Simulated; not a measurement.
# Dielectric response of LiF (001) films

How well do thin rocksalt LiF (001) films screen a perpendicular field?

Calculated with an electronic-structure code; plane-wave DFT, r2SCAN, built-in PAW.

### Step 1. Starting point

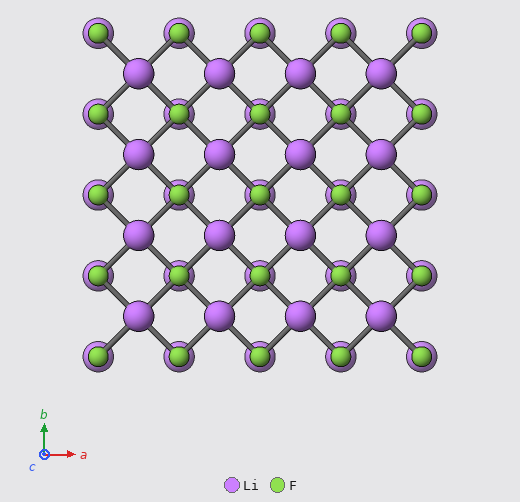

The cell as given, from above (lithium purple, fluorine green). 4×4×1 cells are drawn. Some periodic images of atoms are drawn too.

The cell holds 6 atoms: 3 Li and 3 F. Cell: a = 2.850 Å, b = 2.850 Å, c = 22.030 Å, α = 90.0°, β = 90.0°, γ = 90.0°. It derives from LiF (rocksalt LiF). Vacuum lies along c.

As a file:

```cif
data_structure
_symmetry_space_group_name_H-M 'P 1'
_symmetry_Int_Tables_number 1
_cell_length_a 2.8496
_cell_length_b 2.8496
_cell_length_c 22.0300
_cell_angle_alpha 90.000
_cell_angle_beta 90.000
_cell_angle_gamma 90.000
_cell_volume 178.89
loop_
_atom_site_label
_atom_site_type_symbol
_atom_site_fract_x
_atom_site_fract_y
_atom_site_fract_z
_atom_site_occupancy
Li1 Li 0.50000 0.50000 0.40853 1
F2 F 0.00000 0.00000 0.40853 1
Li3 Li 0.00000 0.00000 0.50000 1
F4 F 0.50000 0.50000 0.50000 1
Li5 Li 0.50000 0.50000 0.59147 1
F6 F 0.00000 0.00000 0.59147 1
```

### Step 2. Relaxation, 6 atoms, units 3

The structure is relaxed first, because levels and dipoles at a surface follow the positions of the outer atoms.

Input file input.yaml:

```yaml
crystal:
  lattice:
    - [2.84964033, 0.0, 0.0]
    - [0.0, 2.84964033, 0.0]
    - [0.0, 0.0, 22.03]
  atoms:
    - { symbol: Li, position: [0.5, 0.5, 0.4085338175] }
    - { symbol: F, position: [0.0, 0.0, 0.4085338175] }
    - { symbol: Li, position: [0.0, 0.0, 0.5] }
    - { symbol: F, position: [0.5, 0.5, 0.5] }
    - { symbol: Li, position: [0.5, 0.5, 0.5914661825] }
    - { symbol: F, position: [0.0, 0.0, 0.5914661825] }
kpoints:
  mp_grid: { grid: [10, 10, 1] }
hamiltonian:
  xc: r2scan
scf:
  occupations: { method: fixed }
  convergence: { dr2_threshold: 1.0e-09 }
efield:
  axis: 3
  dipole_correction: true
  ramp_position: 0.97
  ramp_width: 0.06
relax:
  f_tol: 0.003
  max_steps: 100
output:
  write_potential: true
  write_density: true
  volumetric_format: npy
```

Command:

```console
dft run input.yaml --threads 4 --pin off --max-ram 12288MiB --backend cpu --events-out ev --progress --plain --runs-dir out
```

Numbers of over 12 decimals in the logs are rounded to 6 here.

The program printed:

```text
Engine: dft, aarch64-unknown-linux-gnu
Pseudopotentials: kind: paw
Pseudopotential: Li, paw, valence charge 3, recommended cutoff 500 eV (meta_gga), Li.paw
Pseudopotential: F, paw, valence charge 7, recommended cutoff 500 eV (meta_gga), F.paw
Functional definition: r2SCAN
  parameter k0 = 0.174
  parameter k1 = 0.065
  parameter a1 = 4.9479
  exchange = r2scan_x(k0 = k0, k1 = k1, a1 = a1)
  correlation = r2scan_c
Crystal: 6 atoms, lattice volume = 178.894 Å³
Basis set: ecut = 500 eV, 4561 PW (Γ), exchange–correlation on 96×96×648 points (64 copies of the dense FFT grid, shifted against one another)
Bands: 21, of which v1, the nominal top of the filled ones, is band 15 counted from 1 (14 counted from 0)
Symmetry: 8 space group operations
k-points: 21 of 100
Non-local potential: Li, projectors of the file, l = 0: 3, l = 1: 2, l = 2: 1
Non-local potential: F, projectors of the file, l = 0: 2, l = 1: 2, l = 2: 1
PAW form: soft (Blöchl's): semilocal exchange-correlation on the pseudo side does not see the compensation charge
PAW frozen core: F, regenerated for the run's functional (the file was generated under x = pbe(κ = 0.804, μ = 0.219515), c = pbe(β = 0.066725))
PAW one-centre angular grid: Li, 302 points (default); XC on 327 of its mesh's 2665 points in the sphere
PAW one-centre angular grid: F, 302 points (default); XC on 160 Gauss nodes
Initial density: superposition of atomic densities (neutral atoms: chi_scale 0, normalization atom), corrected by the library's trained network
Initial wavefunctions: pseudopotential atomic-orbital guess
Functional: x = r2scan, c = r2scan; τ floored in thin density (d = 2e-4 eV/Å³)
SCF iter   1: F=—  HF=-3054.377792 eV  |F-HF|=—  |Δ(HF+E_count)|=         —  Δρ=4.90e-3  dr2=4.20e-2  dr2_τ=9.74e-2  ethr=1.77e-3  p=0.000 e·Å  D=1.67e-13 V/Å  ΔV_dip=-0.00 eV  dr2_dipole=5.26e-13  V_vac-E_F(+/−)=8.17/8.17 eV  ⟨swp⟩=5.0  Hψ=1849  notcnv=0  defer=80
efield: sawtooth ramp at fractional position 0.9700 (set: `efield.ramp_position`, or a place that a band, a saddle search or an elastic batch's reference lends), width 0.0600; the density the first Hamiltonian is built on has a dipole p = 0.000 e·Å; the dipole correction subtracts the counter field D = 1.67e-13 V/Å, which shifts the + side's vacuum level by -0.00 eV against the − side's; the planar-averaged density in the ramp window peaks in size at 4.2e-6 e/Å³
preconditioner: auto → none  [insulator: Δε(μ)=7.518 eV  Ē_g=17.528 eV  n_scr=14 (ndim 8)  ℏωp=13.6 eV  f_vac=0.689  ε∞_Penn≈1.6]
SCF iter   2: F=—  HF=-3054.509045 eV  |F-HF|=—  |Δ(HF+E_count)|=   1.31e-1  Δρ=3.09e-3  dr2=4.92e-3  dr2_τ=1.50e-3  ethr=1.40e-4  p=0.000 e·Å  D=5.16e-7 V/Å  ΔV_dip=-0.00 eV  dr2_dipole=5.34e-12  V_vac-E_F(+/−)=7.74/7.74 eV  ⟨swp⟩=3.5  Hψ=995  notcnv=0  defer=84  κ⁻¹=1.0e0(r=1)
SCF iter   3: F=—  HF=-3054.508439 eV  |F-HF|=—  |Δ(HF+E_count)|=   6.06e-4  Δρ=8.67e-4  dr2=7.46e-4  dr2_τ=1.11e-4  ethr=1.64e-5  p=-0.000 e·Å  D=-9.02e-7 V/Å  ΔV_dip=0.00 eV  dr2_dipole=5.78e-13  V_vac-E_F(+/−)=7.76/7.76 eV  ⟨swp⟩=2.9  Hψ=725  notcnv=0  defer=84  κ⁻¹=1.4e-2(r=2)
SCF iter   4: F=—  HF=-3054.508426 eV  |F-HF|=—  |Δ(HF+E_count)|=   1.28e-5  Δρ=4.42e-4  dr2=1.02e-4  dr2_τ=2.42e-5  ethr=2.49e-6  p=-0.000 e·Å  D=-3.40e-7 V/Å  ΔV_dip=0.00 eV  dr2_dipole=2.77e-13  V_vac-E_F(+/−)=7.71/7.71 eV  ⟨swp⟩=3.2  Hψ=659  notcnv=0  defer=84  κ⁻¹=1.9e-3(r=3)
SCF iter   5: F=—  HF=-3054.508457 eV  |F-HF|=—  |Δ(HF+E_count)|=   3.11e-5  Δρ=2.75e-5  dr2=6.61e-7  dr2_τ=1.38e-7  ethr=3.40e-7  p=0.000 e·Å  D=3.19e-7 V/Å  ΔV_dip=-0.00 eV  dr2_dipole=2.65e-15  V_vac-E_F(+/−)=7.68/7.68 eV  ⟨swp⟩=3.5  Hψ=662  notcnv=0  defer=84  κ⁻¹=3.7e-5(r=4)
SCF iter   6: F=—  HF=-3054.508532 eV  |F-HF|=—  |Δ(HF+E_count)|=   7.49e-5  Δρ=9.84e-6  dr2=6.92e-8  dr2_τ=1.76e-8  ethr=2.20e-9  p=0.000 e·Å  D=2.93e-7 V/Å  ΔV_dip=-0.00 eV  dr2_dipole=1.70e-13  V_vac-E_F(+/−)=7.68/7.68 eV  ⟨swp⟩=2.0  Hψ=691  notcnv=0  defer=78  κ⁻¹=1.0e-6(r=5)
SCF iter   7: F=—  HF=-3054.508533 eV  |F-HF|=—  |Δ(HF+E_count)|=   2.60e-7  Δρ=2.49e-6  dr2=3.80e-9  dr2_τ=1.30e-9  ethr=2.31e-10  p=-0.000 e·Å  D=-1.21e-7 V/Å  ΔV_dip=0.00 eV  dr2_dipole=2.67e-14  V_vac-E_F(+/−)=7.68/7.68 eV  ⟨swp⟩=2.4  Hψ=701  notcnv=0  defer=76  κ⁻¹=1.1e-7(r=6)
SCF iter   8: F=-3054.508533 eV  HF=-3054.508533 eV  |F-HF|=1.86e-10  |Δ(HF+E_count)|=   2.29e-8  Δρ=6.38e-7  dr2=1.79e-10  dr2_τ=5.87e-11  ethr=3.33e-12  p=-0.000 e·Å  D=-1.10e-8 V/Å  ΔV_dip=0.00 eV  dr2_dipole=9.28e-17  V_vac-E_F(+/−)=7.68/7.68 eV  ⟨swp⟩=7.0  Hψ=2160  notcnv=0
SCF 1 converged in 8 iterations: F = -3054.508533 eV  dr2 = 1.79e-10
  greatest PAW one-centre occupation: 0.999 electrons in one spin orbital (limit 2), on the Li atom at site 2 (counted from 0), in its partial waves of l = 0
relax step   1: F+E_penalty+E_count = -3054.50853257 eV  Δ(F+E_penalty+E_count) = +0.000e0 eV  max|allowed force component| = 3.519e-1 eV/Å  Δτ_max = 0.0000 Å  (8 SCF iters, accepted)
Initial density: handed on by an earlier stage of this run
Initial wavefunctions: those handed on with the density
iter 1 solved again at ethr=1.30e-5 eV; its pass at ethr=3.10e-3 eV (dr2=3.90e-3 eV) is discarded
SCF iter   1: F=—  HF=-3054.518237 eV  |F-HF|=—  |Δ(HF+E_count)|=         —  Δρ=5.25e-4  dr2=3.93e-3  dr2_τ=1.74e-2  ethr=1.30e-5  p=-0.000 e·Å  D=-1.10e-8 V/Å  ΔV_dip=0.00 eV  dr2_dipole=1.99e-13  V_vac-E_F(+/−)=7.71/7.71 eV  ⟨swp⟩=2.5  Hψ=1756  notcnv=0  defer=84
efield: sawtooth ramp at fractional position 0.9700 (set: `efield.ramp_position`, or a place that a band, a saddle search or an elastic batch's reference lends), width 0.0600; the density the first Hamiltonian is built on has a dipole p = -0.000 e·Å; the dipole correction subtracts the counter field D = -1.10e-8 V/Å, which shifts the + side's vacuum level by +0.00 eV against the − side's; the planar-averaged density in the ramp window peaks in size at 1.0e-7 e/Å³
preconditioner: auto → none  [insulator: Δε(μ)=7.658 eV  Ē_g=17.434 eV  n_scr=14 (ndim 8)  ℏωp=13.6 eV  f_vac=0.690  ε∞_Penn≈1.6]
SCF iter   2: F=—  HF=-3054.525173 eV  |F-HF|=—  |Δ(HF+E_count)|=   6.94e-3  Δρ=4.29e-4  dr2=2.93e-4  dr2_τ=2.16e-5  ethr=1.30e-5  p=0.000 e·Å  D=3.07e-7 V/Å  ΔV_dip=-0.00 eV  dr2_dipole=9.73e-16  V_vac-E_F(+/−)=7.88/7.88 eV  ⟨swp⟩=4.2  Hψ=790  notcnv=0  defer=84  κ⁻¹=1.0e0(r=1)
SCF iter   3: F=—  HF=-3054.525371 eV  |F-HF|=—  |Δ(HF+E_count)|=   1.98e-4  Δρ=1.77e-4  dr2=4.17e-5  dr2_τ=3.75e-6  ethr=9.77e-7  p=0.000 e·Å  D=3.30e-7 V/Å  ΔV_dip=-0.00 eV  dr2_dipole=2.09e-15  V_vac-E_F(+/−)=7.94/7.94 eV  ⟨swp⟩=3.3  Hψ=759  notcnv=0  defer=84  κ⁻¹=1.4e-2(r=2)
[...]
relax step   4: F+E_penalty+E_count = -3054.53196619 eV  Δ(F+E_penalty+E_count) = -7.716e-4 eV  max|allowed force component| = 3.836e-3 eV/Å  Δτ_max = 0.0152 Å  (8 SCF iters, accepted)
SCF iter   1: F=—  HF=-3054.531888 eV  |F-HF|=—  |Δ(HF+E_count)|=         —  Δρ=1.50e-5  dr2=5.30e-7  dr2_τ=3.05e-6  ethr=8.70e-8  p=-0.000 e·Å  D=-4.12e-9 V/Å  ΔV_dip=0.00 eV  dr2_dipole=1.50e-13  V_vac-E_F(+/−)=8.07/8.07 eV  ⟨swp⟩=2.0  Hψ=993  notcnv=0  defer=84
efield: sawtooth ramp at fractional position 0.9700 (set: `efield.ramp_position`, or a place that a band, a saddle search or an elastic batch's reference lends), width 0.0600; the density the first Hamiltonian is built on has a dipole p = -0.000 e·Å; the dipole correction subtracts the counter field D = -4.12e-9 V/Å, which shifts the + side's vacuum level by +0.00 eV against the − side's; the planar-averaged density in the ramp window peaks in size at 4.9e-6 e/Å³
preconditioner: auto → none  [insulator: Δε(μ)=7.680 eV  Ē_g=17.592 eV  n_scr=14 (ndim 8)  ℏωp=13.6 eV  f_vac=0.692  ε∞_Penn≈1.6]
SCF iter   2: F=—  HF=-3054.531969 eV  |F-HF|=—  |Δ(HF+E_count)|=   8.08e-5  Δρ=9.03e-6  dr2=1.39e-7  dr2_τ=6.34e-9  ethr=1.77e-9  p=0.000 e·Å  D=2.72e-7 V/Å  ΔV_dip=-0.00 eV  dr2_dipole=1.05e-14  V_vac-E_F(+/−)=8.07/8.07 eV  ⟨swp⟩=2.0  Hψ=925  notcnv=0  defer=45  κ⁻¹=1.0e0(r=1)
SCF iter   3: F=—  HF=-3054.531969 eV  |F-HF|=—  |Δ(HF+E_count)|=   1.44e-7  Δρ=3.92e-6  dr2=1.85e-8  dr2_τ=2.72e-9  ethr=4.64e-10  p=0.000 e·Å  D=3.69e-7 V/Å  ΔV_dip=-0.00 eV  dr2_dipole=2.09e-13  V_vac-E_F(+/−)=8.07/8.07 eV  ⟨swp⟩=2.3  Hψ=556  notcnv=0  defer=64  κ⁻¹=2.4e-2(r=2)
SCF iter   4: F=—  HF=-3054.531969 eV  |F-HF|=—  |Δ(HF+E_count)|=   2.43e-8  Δρ=1.60e-6  dr2=2.20e-9  dr2_τ=3.66e-10  ethr=6.15e-11  p=-0.000 e·Å  D=-4.04e-8 V/Å  ΔV_dip=0.00 eV  dr2_dipole=1.53e-14  V_vac-E_F(+/−)=8.07/8.07 eV  ⟨swp⟩=2.3  Hψ=601  notcnv=0  defer=74  κ⁻¹=5.1e-3(r=3)
SCF iter   5: F=-3054.531969 eV  HF=-3054.531969 eV  |F-HF|=6.37e-12  |Δ(HF+E_count)|=   2.14e-9  Δρ=4.32e-7  dr2=1.36e-10  dr2_τ=1.51e-11  ethr=3.33e-12  p=0.000 e·Å  D=2.02e-9 V/Å  ΔV_dip=-0.00 eV  dr2_dipole=4.05e-15  V_vac-E_F(+/−)=8.07/8.07 eV  ⟨swp⟩=7.0  Hψ=2074  notcnv=0
SCF 5 converged in 5 iterations: F = -3054.531969 eV  dr2 = 1.36e-10
relax step   5: F+E_penalty+E_count = -3054.53196867 eV  Δ(F+E_penalty+E_count) = -2.485e-6 eV  max|allowed force component| = 1.202e-4 eV/Å  Δτ_max = 0.0007 Å  (5 SCF iters, accepted)
NSCF: frozen V_eff on 21 k-points
the band table was solved once a step of the walk had ended and its energy, with any forces and stress, was formed, with the checks that follow a solve (3495 applications of the Hamiltonian). They found nothing against the state; the energy, forces and stress were not computed again (output.eigenvalues in the input reference)
iter 1 solved again at ethr=1.00e-12 eV; its pass at ethr=3.10e-3 eV (dr2=1.35e-10 eV) is discarded
SCF iter   1: F=—  HF=-3054.531969 eV  |F-HF|=—  |Δ(HF+E_count)|=         —  Δρ=4.32e-7  dr2=1.36e-10  dr2_τ=1.51e-11  ethr=1.00e-12  p=0.000 e·Å  D=2.02e-9 V/Å  ΔV_dip=-0.00 eV  dr2_dipole=4.07e-15  V_vac-E_F(+/−)=8.07/8.07 eV  ⟨swp⟩=1.4  Hψ=2117  notcnv=0
efield: sawtooth ramp at fractional position 0.9700 (kept from the solve that this one continues, or follows in the run), width 0.0600; the density the first Hamiltonian is built on has a dipole p = 0.000 e·Å; the dipole correction subtracts the counter field D = 2.02e-9 V/Å, which shifts the + side's vacuum level by -0.00 eV against the − side's; the planar-averaged density in the ramp window peaks in size at 4.9e-6 e/Å³
preconditioner: auto → none  [insulator: Δε(μ)=7.684 eV  Ē_g=17.588 eV  n_scr=14 (ndim 8)  ℏωp=13.6 eV  f_vac=0.692  ε∞_Penn≈1.6]
SCF iter   2: F=-3054.531969 eV  HF=-3054.531969 eV  |F-HF|=3.18e-11  |Δ(HF+E_count)|=  3.18e-11  Δρ=1.90e-7  dr2=2.68e-11  dr2_τ=3.67e-12  ethr=1.00e-12  p=0.000 e·Å  D=4.74e-8 V/Å  ΔV_dip=-0.00 eV  dr2_dipole=4.83e-18  V_vac-E_F(+/−)=8.07/8.07 eV  ⟨swp⟩=5.5  Hψ=1696  notcnv=0
SCF 6 converged in 2 iterations: F = -3054.531969 eV  dr2 = 2.68e-11
NSCF: frozen V_eff on 21 k-points
the band table was solved once a step of the walk had ended and its energy, with any forces and stress, was formed, with the checks that follow a solve (2676 applications of the Hamiltonian). They found nothing against the state; the energy, forces and stress were not computed again (output.eigenvalues in the input reference)
WARN: The output density's exchange-correlation potential varies sharply where the density is thin. Do not read a vacuum level from v_tot or v_xc, or from such a field of the output density. On a cell that repeats whose density bears no net charge and no dipole along the vacuum's axis use v_es (v_loc + v_h of the components); under efield.dipole_correction with no amplitude use v_es + v_field, which holds any externa [...]
SCF converged after 2 iterations
Stability not checked: this state was not tested for a lower state beside it, because the mixer in use, unlike msr1, does not test its closes by its own steps (another_mixer; see scf.mixing.algorithm and scf.lower_state_search)
Free energy (F): -3054.531969 eV
Harris-Foulkes:  -3054.531969 eV  (|F-HF|=3.18e-11)
Internal energy: -3054.531969 eV  (E = F + TS)
E sigma→0 (E₀):  -3054.531969 eV
Fermi energy:    -5.735093 eV
Dipole field:    D = 0.000000 V/Å  (p = 0.000000 e·Å, saw-weighted, corrected)
Work function:   Φ+ = 8.0682 eV   Φ− = 8.0682 eV
Levels:          The Fermi level and band energies are counted from a zero that moves with the ramp; work functions are not
--- Per-component energies (eV) ---
  E_band       = -566.971414
  E_kinetic    = 694.980560
  E_local      = -22166.771483  (includes V_loc(G=0)·N_el)
  E_nonlocal   = 118.747673
  E_hartree    = 10706.188055
  E_xc         = -272.512141
  E_vxc        = -399.309000  (∫ρ·V_xc dr)
  E_paw        = -674.923448  (= ΣΔE_a)
  E_vpaw       = -256.515784  (= ΣTr[D̂ρ^β])
  E_aug_tail   = 0.002774  (compensation charges beyond the density's cutoff)
  E_vtau       = 29.517890  (kinetic-family band-sum trace: ∫τ·v_τ [+ j·A + Jᵃ·Aᵃ] dr)
  E_efield     = 0.000000  (sawtooth field / dipole correction)
  E_vefield    = 0.000000  (∫n·V_field dr)
  E_ewald      = 8539.850216
  E_core_change = -0.094175  (= ΣΔE_core)
  E_smearing   = -0.000000  (= −TS)
  E_closure    = 0.000000  (closes the sum)
  Σ components = -3054.531969   (vs F -3054.531969, Δ=0.00e0)
--- Forces (eV/Å), atoms counted from 1 ---
  atom   1  Li     0.00000000     0.00000000     0.00003597
  atom   2  F      0.00000000     0.00000000    -0.00011794
  atom   3  Li     0.00000000     0.00000000    -0.00000034
  atom   4  F      0.00000000     0.00000000     0.00000039
  atom   5  Li     0.00000000     0.00000000    -0.00003632
  atom   6  F      0.00000000     0.00000000     0.00011825
  max |Σ_I F_I| component: 2.52e-9 eV/Å
--- Band table (eV; the first three rows and the last of 21) ---
  k-point 0: bands = [... 11 lower, -6.0092, -6.0092, -5.8013, -5.8013, 1.9491, 2.0126, 2.6525, 3.3781, ... 2 higher]
  k-point 1: bands = [... 11 lower, -5.9839, -5.9521, -5.9185, -5.7914, 2.1348, 2.1860, 2.8386, 3.5565, ... 2 higher]
  k-point 2: bands = [... 11 lower, -6.2208, -5.9292, -5.9167, -5.7684, 2.6786, 2.6999, 3.3915, 4.0874, ... 2 higher]
  k-point 20: bands = [... 11 lower, -6.9872, -6.9537, -6.2009, -6.0934, 9.5988, 9.6124, 10.1713, 10.1713, ... 2 higher]
--- Relaxed structure (5 steps of the walk, 5 accepted, 0 SCFs on fresh bases) ---
  F+E_penalty+E_count = -3054.53196867 eV   max|allowed force component| = 1.202e-4 eV/Å
  atoms:
    - { symbol: Li, position: [0.5, 0.5, 0.411918] }
    - { symbol: F, position: [0, 0.0, 0.409269] }
    - { symbol: Li, position: [0, 0.0, 0.500000] }
    - { symbol: F, position: [0.5, 0.5, 0.500000] }
    - { symbol: Li, position: [0.5, 0.5, 0.588082] }
    - { symbol: F, position: [0, 0.0, 0.590731] }
```

Wall time 24 s (4 threads of Arm Neoverse V1, shared host); peak memory 0.78 GiB.

Relaxation path:

| step | energy less that of the first step (eV) | largest force component (eV/Å) |
| --- | --- | --- |
| 1 | 0.0000 | 0.3519 |
| 2 | -0.0170 | 0.1491 |
| 3 | -0.0227 | 0.0396 |
| 4 | -0.0234 | 0.0038 |
| 5 | -0.0234 | 0.0001 |

Forces are held to the 8 operations that the run works with; a distortion that breaks them can't arise in this run.

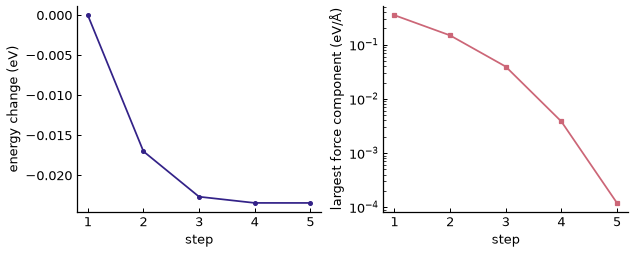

Energy and largest force along the relaxation.

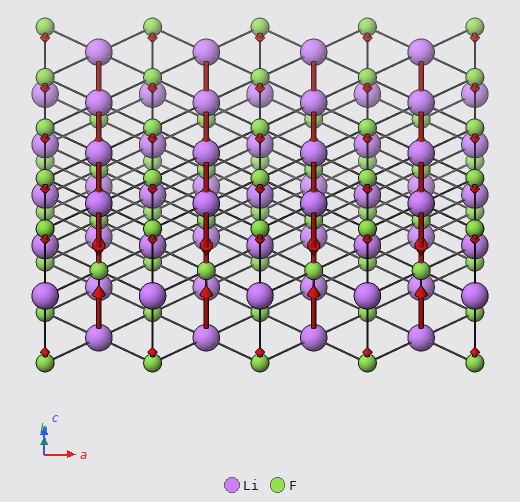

Displacements in the relaxation, exaggerated; the longest in the cell stands for 0.07 Å. 4×4×1 cells are drawn. Some periodic images of atoms are drawn too.

The atoms that moved most (Å):

| atom | dx | dy | dz | length |
| --- | --- | --- | --- | --- |
| Li1 | 0.000 | 0.000 | 0.075 | 0.075 |
| Li5 | 0.000 | 0.000 | -0.075 | 0.075 |
| F6 | 0.000 | 0.000 | -0.016 | 0.016 |
| F2 | 0.000 | 0.000 | 0.016 | 0.016 |

Final coordinates:

```xyz
6
Lattice="2.8496 0.0000 0.0000 0.0000 2.8496 0.0000 0.0000 0.0000 22.0300" Properties=species:S:1:pos:R:3
Li    1.4248    1.4248    9.0746
F     0.0000    0.0000    9.0162
Li    0.0000    0.0000   11.0150
F     1.4248    1.4248   11.0150
Li    1.4248    1.4248   12.9554
F     0.0000    0.0000   13.0138
```

This step gave:

- gap on the k-mesh: 7.684 eV
- dipole along the normal: 4.99e-8 e·Å
- ionisation energy, upper face: 8.068 eV
- electron affinity, upper face: 0.3840 eV

Running mean over 2.015 Å of the planar mean; the ramp of the sawtooth is left out. Electron's electrostatic potential energy less the highest filled level against z:

| z (Å) | electron's electrostatic potential energy less the highest filled level (eV) |
| --- | --- |
| 3 | 8.07 |
| 4 | 8.07 |
| 5 | 8.07 |
| 6 | 8.07 |
| 7 | 7.97 |
| 8 | 4.94 |
| 9 | 1.46 |
| 10 | 0.996 |
| 11 | 1.16 |
| 12 | 0.990 |
| 13 | 1.44 |
| 14 | 4.75 |
| 15 | 7.96 |
| 16 | 8.06 |
| 17 | 8.07 |
| 18 | 8.07 |
| 19 | 8.07 |

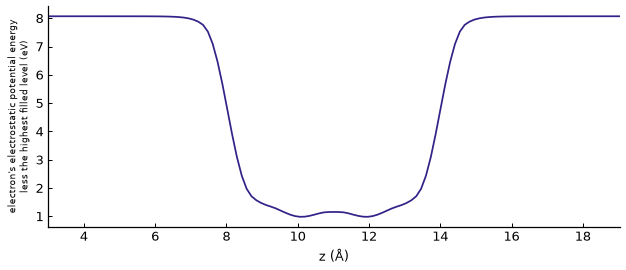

Electron's electrostatic potential energy less the highest filled level against z.

The relaxation took 5 steps and lowered the energy by 0.023 eV; the largest force on the free atoms ends at 1.2e-4 eV/Å.

The gap is 7.68 eV, with the valence edge 8.07 eV and the conduction edge 0.38 eV under the upper vacuum level.

[end of part 1 of 4]

[Logs are printed without paths, hosts, clocks, repeated set-up lines and the standing remarks that a program may print on its own settings, such as how far it seeks lower states.]

[Hosts, paths, dates, database ids (printed as entryN), source tags and the programs' standing remarks are cut or masked in the printed files.]

[Maps of the electrostatic potential energy from the program leave out the sawtooth potential of an applied field or a dipole correction, so their vacuum need not be flat; planar profiles and work functions include it.]
